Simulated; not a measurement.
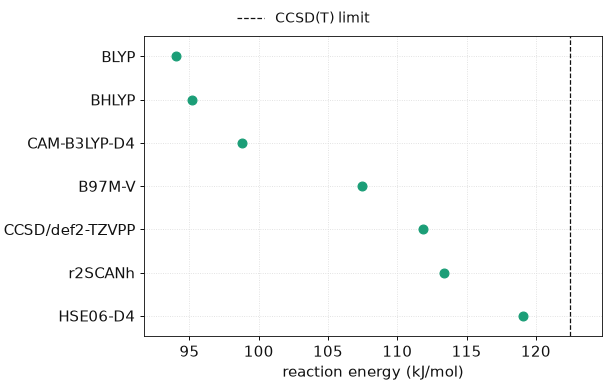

Electronic reaction energy of CH₄BBr (BCBr) + HF (F) → CH₂BrF (FCBr) + BH₃ (B) (SMILES in brackets) at several levels (functionals in def2-TZVPP unless a basis is named), isolated molecules at PBE0-D4 triple-zeta geometries, minima by their frequencies, no zero-point or thermal terms. The line is frozen-core CCSD(T) at the basis limit (MP2 extrapolated from triple and quadruple zeta, plus CCSD(T) less MP2 in a smaller set). No dispersion term is added to BLYP, BHLYP and r2SCANh. The distance of CCSD/def2-TZVPP to the limit includes basis error. The limit lies 5.2 kJ/mol from CCSD(T)/def2-TZVPP, so the line itself is uncertain by a part of that.

> What range do the values span, the line included?

From 94.0 kJ/mol (BLYP) to 122.5 kJ/mol (CCSD(T) limit).

> What do zero-point energy and temperature add?

Zero-point change −4.3 kJ/mol; at 298.15 K and 1 bar the CCSD(T) limit plus thermal terms gives an enthalpy of reaction of 118.1 and a free energy of 115.6 kJ/mol (harmonic PBE0-D4 modes, ideal gas).

Known limits of this run: no scalar relativity up to krypton; outer-core shells are correlated without core-valence functions, which makes the correlated values less sure.
